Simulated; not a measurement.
## AlN: single-point calculation

AlN (2 atoms in the cell), set up with DFT, r2SCAN, plane waves, PAW.

The structure was built on a prototype by a generator. The geometry comes from this level: r2SCAN.

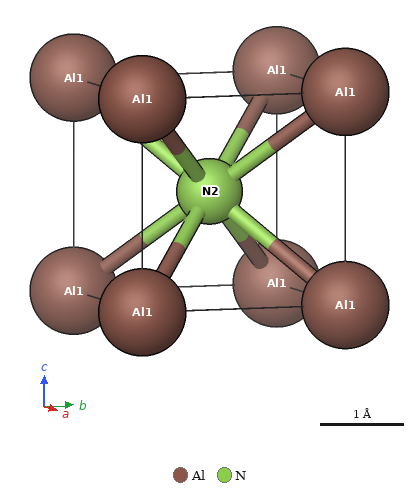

The input geometry (ball-and-stick view of the cell of the calculation, seen slightly off an axis; atoms are numbered from 1 in the order of the input).

## Input
```yaml
crystal:
  lattice:
    - [2.5854596279, 0.0, 0.0]
    - [0.0, 2.5854596279, 0.0]
    - [0.0, 0.0, 2.5854596279]
  atoms:
    - { symbol: Al, position: [0.0, 0.0, 0.0] }
    - { symbol: "N", position: [0.5, 0.5, 0.5] }
kpoints:
  mp_grid: { grid: [6, 6, 6] }
hamiltonian:
  xc: r2scan
scf:
  occupations: { method: fermi_dirac, width: 0.02 }
  n_extra_bands: 4
  convergence: { dr2_threshold: 0.0 }
  max_iter: 54
output:
  forces: true
  stress: true
  eigenvalues: true
```

Command:
```bash
dft run input.yaml --threads 4 --pin off --max-ram 3686MiB --backend cpu --events-out ev --progress --plain --runs-dir out
```

## What the program printed
```
Error: invalid value for `scf.convergence.dr2_threshold`: must be finite and > 0; got 0 eV
```

## Outcome

- outcome: refused by the program
- space group (tolerance 0.01 Å): Pm-3m (221)
- hardware: 4 CPU threads, shared host

## What went wrong

Some settings of this run were drawn to be unusual or wrong. The program refused the input: “invalid value for `scf.convergence.dr2_threshold`: must be finite and > 0; got 0 eV”

The run behind this (2 atoms in its input) lasted 0.02 s of wall time on 4 threads (processor not recorded). The program was a development build.
